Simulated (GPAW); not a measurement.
# FeGe (P6/mmm): the Ge K absorption edge, part 3 of 4

Aim: the near-edge shape at the Ge K edge of FeGe (P6/mmm), and what the core hole does to it.

GPAW 26.7.0; X-ray absorption from dipole matrix elements to empty bands, plane-wave PAW LDA.

So far. Step 4 (Spectrum without a core hole, Ge atom 3): Main maxima below 30 eV (height): 2.8 eV (1.50), 8.2 eV (0.71), 15.4 eV (1.27) and 29.4 eV (0.76). 

## (6) Spectrum with XCH, Ge atom 1

The holes are 6.5 Å apart. In GPAW the data set carries the hole's charge, so charge=0 means a charged cell and charge=-1 a neutral one. The excited electron is kept in the cell, where it fills the lowest empty states and screens the hole. After the field has converged, empty bands are computed with the density fixed and the dipole matrix elements are summed.

xas.py reads:

```python
import numpy as np
from ase import Atoms
from ase.parallel import parprint, paropen
from gpaw import GPAW, PW, FermiDirac, Mixer, MixerDif, setup_paths
from gpaw.test import gen
setup_paths.insert(0, '.')
gen('Ge', name='fch1s', xcname='LDA', corehole=(1, 0, 1), write_xml=True)
from gpaw.mpi import world
world.barrier()

atoms = Atoms('Ge9Fe9',
    cell=[[-2.49880117, 4.32805058, 4.11576135],
     [-2.49880117, -4.32805058, 4.11576135],
     [4.99760234, 0, 4.11576135]],
    scaled_positions=[[0.16666667, 0.83333333, 0.5],
     [0.5, 0.16666667, 0.83333333],
     [0.83333333, 0.5, 0.16666667],
     [0.5, 0.83333333, 0.16666667],
     [0.83333333, 0.16666667, 0.5],
     [0.16666667, 0.5, 0.83333333],
     [0, 0, 0],
     [0.33333333, 0.33333333, 0.33333333],
     [0.66666667, 0.66666667, 0.66666667],
     [0.33333333, 0.83333333, 0.83333333],
     [0.66666667, 0.16666667, 0.16666667],
     [0, 0.5, 0.5],
     [0.16666667, 0.66666667, 0.16666667],
     [0.5, 0, 0.5],
     [0.83333333, 0.33333333, 0.83333333],
     [0.83333333, 0.83333333, 0.33333333],
     [0.16666667, 0.16666667, 0.66666667],
     [0.5, 0.5, 0]],
    magmoms=[0.0, 0.0, 0.0, 0.0, 0.0, 0.0, 0.0, 0.0, 0.0, 4.0, 4.0, 4.0, 4.0, 4.0, 4.0, 4.0, 4.0, 4.0],
    pbc=True)
atoms.calc = calc = GPAW(legacy_gpaw=True, mode=PW(430, force_complex_dtype=True), xc='LDA', setups={0: 'fch1s'},
    kpts={'size': (3, 3, 3), 'gamma': True}, occupations=FermiDirac(0.1),
    charge=-1, mixer=MixerDif(0.05, 8, 50), maxiter=150,
    convergence={'density': 0.0001, 'eigenstates': 1e-6}, txt='scf.txt')
energy = atoms.get_potential_energy() + calc.get_reference_energy()
ef = calc.get_fermi_level()
out = dict(energy=energy, fermi=ef, forces=atoms.get_forces().tolist(), magmoms=atoms.get_magnetic_moments().tolist())
parprint(f'all-electron energy {energy:.4f} eV, Fermi level {ef:.4f} eV')
ev = np.array([[calc.get_eigenvalues(k, s) for k in range(len(calc.get_ibz_k_points()))] for s in range(calc.get_number_of_spins())])
out['homo'], out['lumo'], out['counts'] = ev[ev < ef].max(), ev[ev > ef].min(), sorted(set((ev < ef).sum((0, 2)).tolist()))
out['filled'] = (ev[:, 0] < ef).sum(1).tolist()

from ase.units import Ha
from gpaw.xas import dipole_matrix_elements
nb = int(calc.get_number_of_electrons() / 2) + 206
top, nb = nb, nb + 8 + nb // 12
nscf = calc.fixed_density(kpts={'size': (3, 3, 3), 'gamma': True}, nbands=nb,
    convergence={'bands': top, 'eigenstates': 5e-3}, maxiter=60, txt='nscf.txt')
cell = atoms.cell.array
ops = [cell.T @ U.T @ np.linalg.inv(cell.T) for U in nscf.wfs.kd.symmetry.op_scc]
E = np.arange(-6, 34, 0.1)
fwhm = np.interp(E, [4, 25], [1.96, 3.5])
Y, X, zero, highest = 0, 0, 1e9, 1e9
for spin in range(nscf.get_number_of_spins()):
    wfs = nscf.wfs
    mine = wfs.bd.get_slice()  # this rank's bands
    A = dipole_matrix_elements(wfs.setups[0])
    eps = np.zeros((wfs.kd.nibzkpts, nb))
    d = np.zeros((3, A.shape[1], wfs.kd.nibzkpts, nb), complex)
    for kpt in wfs.kpt_u:
        if kpt.s == spin and 0 in kpt.P_ani:
            eps[kpt.k, mine] = kpt.eps_n * Ha
            d[:, :, kpt.k, mine] = (kpt.weight * wfs.nspins / 2) ** 0.5 * np.inner(A, kpt.P_ani[0])
    world.sum(eps)
    world.sum(d)
    T = np.einsum('amkn,bmkn->abkn', d, d.conj()).real
    T = sum(np.einsum('ai,ijkn,bj->abkn', R, T, R) for R in ops) / len(ops)
    empty = eps > ef
    zero, highest = min(zero, eps[empty].min()), min(highest, eps[:, top - 1].min())
    lines = [(eps, T, empty)] if spin == 0 else lines + [(eps, T, empty)]
for eps, T, empty in lines:
    f = np.einsum('aakn->akn', T).reshape(3, -1)
    x = eps.ravel() - zero
    w = np.interp(x, E, fwhm) / 2.35482
    g = np.exp(-0.5 * ((E[:, None] - x) / w) ** 2) / (w * (2 * np.pi) ** 0.5)
    Y = Y + (f * empty.ravel()) @ g.T
    X = X + (f * ~empty.ravel()) @ g.T
out.update(E=E.round(2).tolist(), xas=Y.tolist(), xes=X.tolist(), zero=zero, valid=highest - zero, nk=len(eps), nb=nb)
for i in range(0, len(E), 10):
    parprint(f'{E[i]:7.2f}', *(f'{v:10.3e}' for v in Y[:, i]))
import json
with paropen('out.json', 'w') as f:
    json.dump(out, f)
```

On the command line:

```bash
$ OMP_NUM_THREADS=1 mpirun -n 4 gpaw python xas.py
```

Numbers of over 12 decimals in the logs are rounded to 6 here.

What it wrote:

```text
Input parameters:
  charge: -1
  convergence: {density: 0.0001,
                eigenstates: 1e-06}
  kpts: {gamma: True,
         size: (3, 3, 3)}
  maxiter: 150
  mixer: {backend: pulay,
          beta: 0.05,
          method: difference,
          nmaxold: 8,
          weight: 50}
  mode: {ecut: 430.0,
         force_complex_dtype: True,
         name: pw}
  occupations: {fixmagmom: False,
                name: fermi-dirac,
                width: 0.1}
  setups: {0: fch1s}

Initialize ...

[... PAW data sets ...]

Reference energy: -813055.426623  # eV

Spin-polarized calculation.
Initial magnetic moment: 36.000000

[... convergence settings ...]
Symmetries present (total): 2
  [... symmetry matrices ...]

27 k-points: 3 x 3 x 3 Monkhorst-Pack grid
10 k-points in the irreducible part of the Brillouin zone
       k-points in crystal coordinates                weights
   0:     0.00000000    0.00000000    0.00000000          1/27
   1:     0.00000000    0.00000000    0.33333333          2/27
   2:     0.33333333   -0.33333333    0.00000000          2/27
   3:     0.33333333   -0.33333333    0.33333333          4/27
   4:     0.33333333    0.00000000   -0.33333333          4/27
   5:     0.33333333    0.00000000    0.00000000          4/27
   6:     0.33333333    0.00000000    0.33333333          4/27
   7:     0.33333333    0.33333333   -0.33333333          2/27
   8:     0.33333333    0.33333333    0.00000000          2/27
   9:     0.33333333    0.33333333    0.33333333          2/27

Wave functions: Plane wave expansion
  Cutoff energy: 430.000 eV
  Number of coefficients (min, max): 5398, 5431
  Pulay-stress correction: 0.000000 eV/Ang^3 (de/decut=0.000000)
  Using FFTW library
  Wavefunction extrapolation:
    Improved wavefunction reuse through dual PAW basis

Occupation numbers: Fermi-Dirac:
  width: 0.1000  # eV

Eigensolver
   Davidson(niter=2)

Densities:
  Coarse grid: 32*32*32 grid
  Fine grid: 64*64*64 grid
  Total Charge: 0.000000

Density mixing:
  Method: difference
  Backend: pulay
  Linear mixing parameter: 0.05
  old densities: 8
  Width of damping distribution: 1.1
  Damping of long wavelength oscillations: 50

[... Hamiltonian set-up ...]
Number of atoms: 18
Number of atomic orbitals: 117
Number of bands in calculation: 91
Number of valence electrons: 109
Bands to converge: occupied

... initialized

Initializing position-dependent things.

Density initialized from atomic densities
Creating initial wave functions:
  91 bands from LCAO basis set

                   Fe
         Fe    Ge
                 Ge
          Ge     Fe   Ge

        Ge   Fe    FGe
             Ge      Fe
         Fe    Ge
           Fe    Fe

               Ge

Atomic positions and initial magnetic moments

Positions:
   0 Ge     0.000000   -2.885367    6.173642    ( 0.0000,  0.0000,  0.0000)
   1 Ge     2.498801    1.442684    6.173642    ( 0.0000,  0.0000,  0.0000)
   2 Ge    -2.498801    1.442684    6.173642    ( 0.0000,  0.0000,  0.0000)
   3 Ge    -2.498801   -1.442684    6.173642    ( 0.0000,  0.0000,  0.0000)
   4 Ge     0.000000    2.885367    6.173642    ( 0.0000,  0.0000,  0.0000)
   5 Ge     2.498801   -1.442684    6.173642    ( 0.0000,  0.0000,  0.0000)
   6 Ge     0.000000    0.000000    0.000000    ( 0.0000,  0.0000,  0.0000)
[...]
15 Fe    -2.498801    0.000000    8.231523    ( 0.0000,  0.0000,  4.0000)
  16 Fe     2.498801    0.000000    4.115761    ( 0.0000,  0.0000,  4.0000)
  17 Fe    -2.498801    0.000000    4.115761    ( 0.0000,  0.0000,  4.0000)

Unit cell:
           periodic     x           y           z      points  spacing
  1. axis:    yes   -2.498801    4.328051    4.115761    32     0.2002
  2. axis:    yes   -2.498801   -4.328051    4.115761    32     0.2002
  3. axis:    yes    4.997602    0.000000    4.115761    32     0.2002

  Lengths:   6.474220   6.474220   6.474220
[...]
Total magnetic moment: (0.000000, 0.000000, 11.433385)
Local magnetic moments:
   0 Ge ( 0.000000,  0.000000, -0.043103)
   1 Ge ( 0.000000,  0.000000, -0.030211)
   2 Ge ( 0.000000,  0.000000, -0.030211)
   3 Ge ( 0.000000,  0.000000, -0.031585)
   4 Ge ( 0.000000,  0.000000, -0.031581)
   5 Ge ( 0.000000,  0.000000, -0.031585)
   6 Ge ( 0.000000,  0.000000, -0.043433)
   7 Ge ( 0.000000,  0.000000, -0.043434)
   8 Ge ( 0.000000,  0.000000, -0.043434)
   9 Fe ( 0.000000,  0.000000,  1.315072)
  10 Fe ( 0.000000,  0.000000,  1.334692)
  11 Fe ( 0.000000,  0.000000,  1.314643)
  12 Fe ( 0.000000,  0.000000,  1.315072)
  13 Fe ( 0.000000,  0.000000,  1.314643)
  14 Fe ( 0.000000,  0.000000,  1.334692)
  15 Fe ( 0.000000,  0.000000,  1.314404)
  16 Fe ( 0.000000,  0.000000,  1.314404)
  17 Fe ( 0.000000,  0.000000,  1.335073)

Energy contributions relative to reference atoms: (reference = -813055.426623)

Kinetic:       +136.173191
Potential:     -118.693628
External:        +0.000000
XC:            -201.037325
Entropy (-ST):   -0.555161
Local:           +1.133605
SIC:             +0.000000
--------------------------
Free energy:   -182.979320
Extrapolated:  -182.701739

Spin contamination: 1.853929 electrons
Showing only first 2 kpts
                      Up                     Down
 Kpt  Band  Eigenvalues  Occupancy  Eigenvalues  Occupancy
  0    52      7.75408    0.99997      8.95857    0.15620
  0    53      7.75774    0.99997      8.96072    0.15339
  0    54      7.76369    0.99997      9.11285    0.03807
  0    55      7.80846    0.99995      9.20881    0.01493

  1    52      7.72973    0.99998      9.04692    0.07107
  1    53      7.74571    0.99997      9.07747    0.05336
  1    54      7.81045    0.99994      9.13346    0.03120
  1    55      7.90484    0.99986      9.19982    0.01631

Fermi level: 8.78989

No gap
No difference between direct/indirect transitions

Forces in eV/Ang:
  0 Ge    0.00000    0.00008    0.00000
  1 Ge    0.00002    0.00006    0.00256
  2 Ge   -0.00002    0.00006   -0.00256
  3 Ge   -0.18596    0.10734   -0.00026
  4 Ge    0.00000   -0.21459    0.00000
  5 Ge    0.18596    0.10734    0.00026
  6 Ge    0.00000   -0.07786    0.00000
[...]
15 Fe    0.01902    0.03742    0.07406
 16 Fe   -0.01902    0.03742   -0.07406
 17 Fe    0.00000   -0.01463    0.00000
Scalar-relativistic atomic LDA calculation for Ge (Germanium, Z=32)
Core hole in 1s state (1s occupation: 1.0)
600 radial gridpoints.
|------------------------------------------------|
|------------------------------------------------|
[... the atom generator's iteration count ...]

Energy contributions:
-------------------------
Kinetic:    +1710.844898
XC:           -67.597811
Potential:  -3329.726068
-------------------------
Total:      -1686.478981

state      eigenvalue         ekin         rmax
-----------------------------------------------
1s^1.0 :  -416.103699   523.355709        0.031
2s^2.0 :   -53.782400   103.896801        0.173
2p^6.0 :   -48.117020   102.755257        0.137
3s^2.0 :    -7.160435    24.110857        0.528
3p^6.0 :    -5.251718    22.074494        0.522
3d^10.0:    -1.883494    17.161147        0.474
4s^2.0 :    -0.854104     3.249899        1.605
4p^2.0 :    -0.499182     2.192049        1.892
-----------------------------------------------
(units: Bohr and Hartree)

Generating PAW setup
Kinetic energy of the core from tauc = 1717.033517
Cutoffs:
rc(s)=1.900
rc(p)=1.900
rc(d)=1.900
rc(vbar)=1.710
rc(comp)=1.900
rc(nct)=1.900

Kinetic energy of the core states: 1699.961004
Charge: 1.0
Core electrons: 27.0
Valence electrons: 4.0
Pseudo-core charge: 1.602677
Shape function alpha=2.770
Pseudo-electron charge 5.996832
state    eigenvalue         norm
--------------------------------
4s(2) :    -0.854104     1.171742
*s    :     0.145896
4p(2) :    -0.499182     1.025335
*p    :     0.500818
*d    :     0.000000
--------------------------------

Diagonalizing with gridspacing h=0.050

state   all-electron     PAW
-------------------------------
4s:      -0.854104    -0.854489
4p:      -0.499182    -0.499521
*d:                   -0.122195
*f:                   -0.020524
-------------------------------
all-electron energy -813238.1284 eV, Fermi level 8.7899 eV
  -6.00  1.205e-19  1.205e-19  4.365e-20
  -5.00  4.054e-16  4.053e-16  1.335e-16
  -4.00  3.329e-13  3.329e-13  1.004e-13
  -3.00  6.753e-11  6.753e-11  1.903e-11
  -2.00  3.463e-09  3.464e-09  9.525e-10
  -1.00  4.769e-08  4.769e-08  1.369e-08
  -0.00  2.073e-07  2.073e-07  6.627e-08
[...]
31.00  2.227e-07  2.227e-07  2.164e-07
  32.00  2.115e-07  2.115e-07  2.052e-07
  33.00  1.998e-07  1.998e-07  1.936e-07
[key lines of the parts left out:]
Converged after 25 iterations.
Dipole moment: (-0.000000, -0.185746, 0.000000) |e|*Ang
```

Wall time 2.6 min (4 MPI ranks of Intel Xeon 6975P-C (Granite Rapids), shared host); peak memory 0.57 GiB; 10 min of CPU time.

The Ge K spectrum, Ge atom 1, excited-electron core hole (neutral cell) (energy from the lowest empty level; intensity scaled to a mean of 1 over the first 20 eV; polarised curves are means over the symmetry-equivalent atoms):

| E (eV) | isotropic | ε ⊥ c | ε ∥ c |
| --- | --- | --- | --- |
| -2.0 | 0.01 | 0.01 | 0.00 |
| -0.5 | 0.31 | 0.40 | 0.12 |
| 1.0 | 1.13 | 1.44 | 0.52 |
| 2.5 | 1.73 | 2.15 | 0.89 |
| 4.0 | 1.61 | 1.93 | 0.98 |
| 5.5 | 0.78 | 0.79 | 0.78 |
| 7.0 | 0.60 | 0.34 | 1.13 |
| 8.5 | 0.99 | 0.61 | 1.75 |
| 10.0 | 1.16 | 0.96 | 1.58 |
| 11.5 | 0.95 | 0.83 | 1.21 |
| 13.0 | 0.85 | 0.77 | 1.03 |
| 14.5 | 0.82 | 0.79 | 0.87 |
| 16.0 | 0.84 | 0.83 | 0.85 |
| 17.5 | 0.84 | 0.87 | 0.77 |
| 19.0 | 0.77 | 0.83 | 0.66 |
| 20.5 | 0.80 | 0.85 | 0.70 |
| 22.0 | 0.81 | 0.85 | 0.72 |
| 23.5 | 0.77 | 0.81 | 0.69 |
| 25.0 | 0.71 | 0.72 | 0.68 |
| 26.5 | 0.67 | 0.68 | 0.66 |
| 28.0 | 0.69 | 0.71 | 0.67 |
| 29.5 | 0.77 | 0.79 | 0.75 |
| 31.0 | 0.78 | 0.79 | 0.77 |

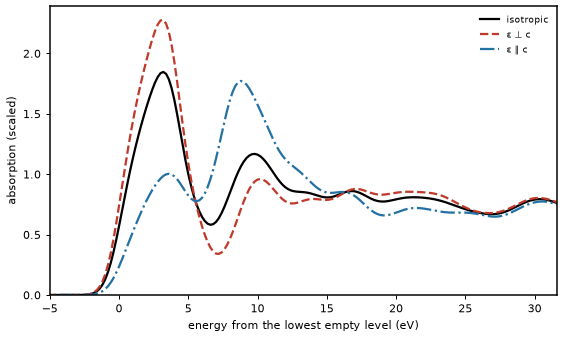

The Ge K edge, Ge atom 1, excited-electron core hole (neutral cell): main maxima at 3.2, 9.8 and 16.8 eV.

Main maxima below 30 eV (height): 3.2 eV (1.85), 9.8 eV (1.17) and 16.8 eV (0.86). 

## (7) Spectrum with XCH, Ge atom 3

The holes are 6.5 Å apart. The excited electron is kept in the cell, where it fills the lowest empty states and screens the hole. After the field has converged, empty bands are computed with the density fixed and the dipole matrix elements are summed.

xas.py, as its differences from that of step 6:

```diff
@@ -34,3 +34,3 @@
     pbc=True)
-atoms.calc = calc = GPAW(legacy_gpaw=True, mode=PW(430, force_complex_dtype=True), xc='LDA', setups={0: 'fch1s'},
+atoms.calc = calc = GPAW(legacy_gpaw=True, mode=PW(430, force_complex_dtype=True), xc='LDA', setups={6: 'fch1s'},
     kpts={'size': (3, 3, 3), 'gamma': True}, occupations=FermiDirac(0.1),
@@ -60,3 +60,3 @@
     mine = wfs.bd.get_slice()  # this rank's bands
-    A = dipole_matrix_elements(wfs.setups[0])
+    A = dipole_matrix_elements(wfs.setups[6])
     eps = np.zeros((wfs.kd.nibzkpts, nb))
@@ -64,5 +64,5 @@
     for kpt in wfs.kpt_u:
-        if kpt.s == spin and 0 in kpt.P_ani:
+        if kpt.s == spin and 6 in kpt.P_ani:
             eps[kpt.k, mine] = kpt.eps_n * Ha
-            d[:, :, kpt.k, mine] = (kpt.weight * wfs.nspins / 2) ** 0.5 * np.inner(A, kpt.P_ani[0])
+            d[:, :, kpt.k, mine] = (kpt.weight * wfs.nspins / 2) ** 0.5 * np.inner(A, kpt.P_ani[6])
     world.sum(eps)
```

What it wrote:

```text
Input parameters:
  charge: -1
  convergence: {density: 0.0001,
                eigenstates: 1e-06}
  kpts: {gamma: True,
         size: (3, 3, 3)}
  maxiter: 150
  mixer: {backend: pulay,
          beta: 0.05,
          method: difference,
          nmaxold: 8,
          weight: 50}
  mode: {ecut: 430.0,
         force_complex_dtype: True,
         name: pw}
  occupations: {fixmagmom: False,
[...]
4s:      -0.854104    -0.854489
4p:      -0.499182    -0.499521
*d:                   -0.122195
*f:                   -0.020524
-------------------------------
all-electron energy -813238.1287 eV, Fermi level 8.7340 eV
  -6.00  1.741e-20  1.746e-20  1.864e-19
  -5.00  6.323e-17  6.341e-17  6.458e-16
  -4.00  5.870e-14  5.886e-14  5.519e-13
  -3.00  1.421e-11  1.424e-11  1.194e-10
[...]
32.00  1.860e-07  1.860e-07  2.259e-07
  33.00  1.773e-07  1.773e-07  1.825e-07
[key lines of the parts left out:]
Converged after 63 iterations.
Dipole moment: (-0.000000, 0.000000, -0.000000) |e|*Ang
Free energy:   -182.980496
Fermi level: 8.73402
```

Run time: 3.9 min. Hardware: 4 MPI ranks; peak memory 0.56 GiB.

The Ge K spectrum, Ge atom 3, excited-electron core hole (neutral cell) (energy from the lowest empty level; intensity scaled to a mean of 1 over the first 20 eV; polarised curves are means over the symmetry-equivalent atoms):

```csv
E (eV),isotropic,ε ⊥ c,ε ∥ c
-2.0,0.01,0.00,0.02
-0.5,0.42,0.16,0.92
1.0,1.37,0.77,2.55
2.5,1.38,1.29,1.56
4.0,1.16,1.39,0.68
5.5,0.60,0.73,0.34
7.0,0.69,0.79,0.48
8.5,0.79,0.87,0.63
10.0,0.97,1.11,0.69
11.5,1.09,1.24,0.77
13.0,1.14,1.31,0.80
14.5,1.16,1.28,0.94
16.0,1.08,1.03,1.18
17.5,0.93,0.81,1.16
19.0,0.74,0.69,0.84
20.5,0.75,0.76,0.74
22.0,0.76,0.79,0.72
23.5,0.69,0.68,0.71
25.0,0.64,0.61,0.69
26.5,0.64,0.64,0.63
28.0,0.66,0.63,0.73
29.5,0.72,0.62,0.91
31.0,0.75,0.66,0.92
```

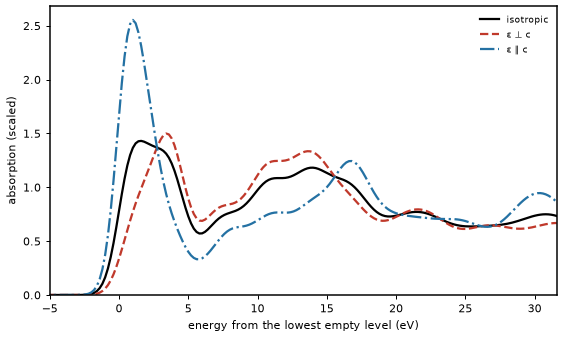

The Ge K edge, Ge atom 3, excited-electron core hole (neutral cell): main maxima at 1.6, 14.0 and 21.4 eV.

Main maxima below 30 eV (height): 1.6 eV (1.43), 14.0 eV (1.18) and 21.4 eV (0.77). 

## (8) Reference energy of the cell

The cell and mesh change for the next run, so it gets a reference energy of its own.

scf.py reads:

```python
import numpy as np
from ase import Atoms
from ase.parallel import parprint, paropen
from gpaw import GPAW, PW, FermiDirac, Mixer, MixerDif, setup_paths
from gpaw.test import gen
setup_paths.insert(0, '.')
gen('Ge', name='nch1s', xcname='LDA', corehole=(1, 0, 0), write_xml=True)
from gpaw.mpi import world
world.barrier()

atoms = Atoms('Ge3Fe3',
    cell=[[0, 0, -4.11576135],
     [2.49880117, -4.32805058, 0],
     [-2.49880117, -4.32805058, 0]],
    scaled_positions=[[0.5, 0.33333333, 0.33333333],
     [0.5, 0.66666667, 0.66666667],
     [0, 0, 0],
     [0, 0.5, 0],
     [0, 0, 0.5],
     [0, 0.5, 0.5]],
    magmoms=[0.0, 0.0, 0.0, 4.0, 4.0, 4.0],
    pbc=True)
atoms.calc = calc = GPAW(legacy_gpaw=True, mode=PW(430, force_complex_dtype=True), xc='LDA', setups={0: 'nch1s'},
    kpts={'size': (4, 4, 4), 'gamma': True}, occupations=FermiDirac(0.1),
    charge=0, mixer=MixerDif(0.05, 8, 50), maxiter=150,
    convergence={'density': 0.0001, 'eigenstates': 1e-6}, txt='scf.txt')
energy = atoms.get_potential_energy() + calc.get_reference_energy()
ef = calc.get_fermi_level()
out = dict(energy=energy, fermi=ef, forces=atoms.get_forces().tolist(), magmoms=atoms.get_magnetic_moments().tolist())
parprint(f'all-electron energy {energy:.4f} eV, Fermi level {ef:.4f} eV')
ev = np.array([[calc.get_eigenvalues(k, s) for k in range(len(calc.get_ibz_k_points()))] for s in range(calc.get_number_of_spins())])
out['homo'], out['lumo'], out['counts'] = ev[ev < ef].max(), ev[ev > ef].min(), sorted(set((ev < ef).sum((0, 2)).tolist()))
out['filled'] = (ev[:, 0] < ef).sum(1).tolist()
import json
with paropen('out.json', 'w') as f:
    json.dump(out, f)
```

On the command line:

```bash
$ OMP_NUM_THREADS=1 mpirun -n 4 gpaw python scf.py
```

What it wrote:

```text
Input parameters:
  convergence: {density: 0.0001,
                eigenstates: 1e-06}
  kpts: {gamma: True,
         size: (4, 4, 4)}
  maxiter: 150
  mixer: {backend: pulay,
          beta: 0.05,
          method: difference,
          nmaxold: 8,
          weight: 50}
  mode: {ecut: 430.0,
         force_complex_dtype: True,
         name: pw}
  occupations: {fixmagmom: False,
                name: fermi-dirac,
[...]
4s(2) :    -0.438785     1.111852
*s    :     0.561215
4p(2) :    -0.148734     1.010717
*p    :     0.851266
*d    :     0.000000
--------------------------------

Diagonalizing with gridspacing h=0.050

state   all-electron     PAW
-------------------------------
4s:      -0.438785    -0.439067
4p:      -0.148734    -0.148919
*d:                    0.033272
*f:                    0.068661
-------------------------------
all-electron energy -274774.0239 eV, Fermi level 8.6987 eV
[key lines of the parts left out:]
Converged after 25 iterations.
Dipole moment: (0.000000, -0.000000, -0.000000) |e|*Ang
Free energy:    -46.852883
Fermi level: 8.69874
```

It took 15 s on 4 MPI ranks; peak memory 0.25 GiB.

[end of part 3 of 4]

[Banner, clock and machine lines of the logs are left out without a mark of their own.]

[Logs are printed without paths, hosts, clocks, repeated set-up lines and the standing remarks that a program may print on its own settings, such as how far it seeks lower states.]

[Hosts, paths, dates, database ids (printed as entryN), source tags and the programs' standing remarks are cut or masked in the printed files.]

[Lists of maxima count a maximum above −3 eV only where it reaches 4 % of the highest in the window and stands out from its surroundings by 2 % of it (1.5 % where it reaches 55 %); shoulders and weaker maxima are passed over, and of the rest the first, up to two pre-edge ones and the few strongest are named.]
